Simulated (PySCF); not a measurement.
# CH6FNSi (SMILES NC(F)[SiH3]): levels of theory compared

Wanted: a comparison of 6 runs (B3LYP/6-31G*, B3LYP/cc-pVDZ, CAM-B3LYP/cc-pVDZ, PBE0/cc-pVDZ, SVWN5/cc-pVDZ, SCS-MP2/cc-pVDZ) of CH6FNSi. The job is set up through a Python script.

The results are computed with PySCF 2.14.0.

3 further runs of the same task are left out: 3 set aside as unsound or not needed.

## 1. The system as given

The species is CH6FNSi (10 atoms), meant as a singlet with charge 0. As SMILES, `NC(F)[SiH3]`. Geometry: relaxed at PBE0-D4/def2-TZVP. This is one conformer, not always the lowest.

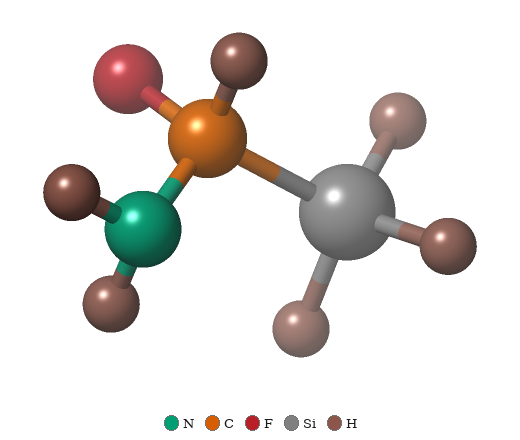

Viewed from a chosen angle; nitrogen teal, carbon orange, fluorine red, silicon grey, hydrogen brown.

## 2. The energy at B3LYP/6-31G(d) (spherical functions) (run 1)

job.py

```python
from pyscf import gto, dft

mol = gto.M(
    atom='''
N   -0.709300   1.106200  -0.683700
C    0.455500   0.478500  -0.215300
F    1.309800   0.039200  -1.266300
Si   0.043500  -1.040200   0.858700
H   -1.314600   0.492200  -1.210300
H   -0.533600   1.953500  -1.206700
H    1.050900   1.206200   0.345400
H   -0.942300  -1.872100   0.117600
H   -0.551100  -0.588800   2.142400
H    1.274200  -1.825900   1.121100
''',
    charge=0,
    spin=0,
    max_memory=1860,
    basis='6-31g*',
    verbose=3,
)

mf = dft.RKS(mol)
mf.xc = 'b3lyp'
mf.conv_tol = 1e-10
mf.grids.level = 5
mf.kernel()
if not mf.converged:
    mf = mf.newton().run(mf.mo_coeff, mf.mo_occ)

energy = mf.e_tot
print(f'total energy: {energy:.8f} hartree')
```

Command:

```sh
$ OMP_NUM_THREADS=1 python job.py
```

Standard output:

```text
converged SCF energy = -485.77700912022
total energy: -485.77700912 hartree
```

Run time: 17 s. Hardware: 1 thread of Intel Xeon at 2.70GHz, shared host; peak memory 0.38 GiB.

## 3. A single-point energy at B3LYP/cc-pVDZ (run 2)

run.py

```python
from pyscf import gto, dft

mol = gto.Mole()
mol.atom = [
    ('N', (-0.709300, 1.106200, -0.683700)),
    ('C', (0.455500, 0.478500, -0.215300)),
    ('F', (1.309800, 0.039200, -1.266300)),
    ('Si', (0.043500, -1.040200, 0.858700)),
    ('H', (-1.314600, 0.492200, -1.210300)),
    ('H', (-0.533600, 1.953500, -1.206700)),
    ('H', (1.050900, 1.206200, 0.345400)),
    ('H', (-0.942300, -1.872100, 0.117600)),
    ('H', (-0.551100, -0.588800, 2.142400)),
    ('H', (1.274200, -1.825900, 1.121100)),
]
mol.max_memory = 1860
mol.verbose = 4
mol.basis = 'cc-pvdz'
mol.build()

mf = dft.RKS(mol, xc='b3lyp')
mf.conv_tol = 1e-10
mf.grids.level = 5
mf.kernel()
if not mf.converged:
    mf = mf.newton().run(mf.mo_coeff, mf.mo_occ)

energy = mf.e_tot
print('Final energy', energy)
```

Command:

```sh
$ OMP_NUM_THREADS=1 python run.py
```

Standard output:

```text
PySCF version 2.14.0

[... 78 lines left out ...]
converged SCF energy = -485.810490297486
Final energy -485.81049029748567
```

It took 22 s on 1 thread of Intel Xeon at 2.70GHz, shared host; peak memory 0.46 GiB.

Runs 3 to 4 aren't shown in full; the table further down has their settings and results.

## 4. A single-point energy at SVWN5/cc-pVDZ (run 5)

job.py: that of step 2 with these lines changed.

```diff
@@ -15,11 +15,9 @@
 ''',
-    charge=0,
     spin=0,
+    verbose=4,
+    basis='cc-pvdz',
     max_memory=1860,
-    basis='6-31g*',
-    verbose=3,
 )
 
-mf = dft.RKS(mol)
-mf.xc = 'b3lyp'
+mf = dft.RKS(mol, xc='svwn')
 mf.conv_tol = 1e-10
@@ -30,3 +28,3 @@
 
-energy = mf.e_tot
-print(f'total energy: {energy:.8f} hartree')
+etot = mf.e_tot
+print('Final energy', etot)
```

Command:

```sh
$ OMP_NUM_THREADS=1 python job.py
```

Standard output:

```text
PySCF version 2.14.0

[... 82 lines left out ...]
converged SCF energy = -483.144981407961
Final energy -483.14498140796115
```

It took 13 s on 1 thread of Intel Xeon at 2.70GHz, shared host; peak memory 0.32 GiB.

## 5. A single-point energy at SCS-MP2/cc-pVDZ (run 6)

job.py

```python
from pyscf import gto, scf, mp

system = gto.M(
    atom=[
    ('N', (-0.709300, 1.106200, -0.683700)),
    ('C', (0.455500, 0.478500, -0.215300)),
    ('F', (1.309800, 0.039200, -1.266300)),
    ('Si', (0.043500, -1.040200, 0.858700)),
    ('H', (-1.314600, 0.492200, -1.210300)),
    ('H', (-0.533600, 1.953500, -1.206700)),
    ('H', (1.050900, 1.206200, 0.345400)),
    ('H', (-0.942300, -1.872100, 0.117600)),
    ('H', (-0.551100, -0.588800, 2.142400)),
    ('H', (1.274200, -1.825900, 1.121100)),
],
    spin=0,
    max_memory=1860,
    basis='cc-pvdz',
    charge=0,
    verbose=3,
)

mf = scf.RHF(system)
mf.conv_tol = 1e-10
mf.kernel()
if not mf.converged:
    mf = mf.newton().run(mf.mo_coeff, mf.mo_occ)

pt = mp.MP2(mf, frozen=8).run()
etot = mf.e_tot + 1.2 * pt.e_corr_os + pt.e_corr_ss / 3
print('Final energy', etot)
```

Command:

```sh
$ OMP_NUM_THREADS=1 python job.py
```

Standard output:

```text
converged SCF energy = -484.173558287166
E(RMP2) = -484.774127181365  E_corr = -0.600568894198872
E(SCS-RMP2) = -484.77106695787  E_corr = -0.597508670704097
Final energy -484.77106695786983
```

Run time: 2.5 s. Hardware: 1 thread of Intel Xeon at 2.70GHz, shared host; peak memory 0.21 GiB.

## 6. The series

```csv
run,level,integration grid,frozen core orbitals,energy (Eh),dipole moment (D) of the reference,HOMO energy (eV),LUMO energy (eV),wall time
1,B3LYP/6-31G* (spherical functions),5,–,-485.777009,1.21,-7.30,0.92,17 s
2,B3LYP/cc-pVDZ,5,–,-485.810490,1.31,-7.36,0.88,22 s
3,CAM-B3LYP/cc-pVDZ,5,–,-485.718442,1.29,-9.08,2.12,32 s
4,PBE0/cc-pVDZ,5,–,-485.459993,1.31,-7.67,1.11,21 s
5,SVWN5/cc-pVDZ,5,–,-483.144981,1.38,-6.21,0.04,13 s
6,SCS-MP2/cc-pVDZ,–,8,-484.771067,1.36,-11.56,4.23,2.5 s
```

## 7. Results

| quantity | value |
| --- | --- |
| run 6: total energy | -484.77107 Eh |
| run 6: dipole moment (Hartree–Fock density) | 1.36 D |
| run 6: HOMO energy (Hartree–Fock orbitals) | -11.56 eV |
| run 6: LUMO energy (Hartree–Fock orbitals) | 4.23 eV |
| run 6: HOMO–LUMO gap (Hartree–Fock orbitals) | 15.79 eV |
| run 6: correlation energy (8 core orbitals frozen) | -597.5 mEh |

In words: Over runs 1, 2, 3, 4, 5 the dipole moment (its size) runs from 1.21 D (B3LYP/6-31G*) to 1.38 D (SVWN5/cc-pVDZ). The two ends differ in method and basis. Over runs 1, 2, 3, 4, 5 the HOMO–LUMO gap runs from 6.24 eV (SVWN5/cc-pVDZ) to 11.20 eV (CAM-B3LYP/cc-pVDZ). Totals of different functionals can't be ranked against each other. All runs together took 1.8 min, the longest 32 s.
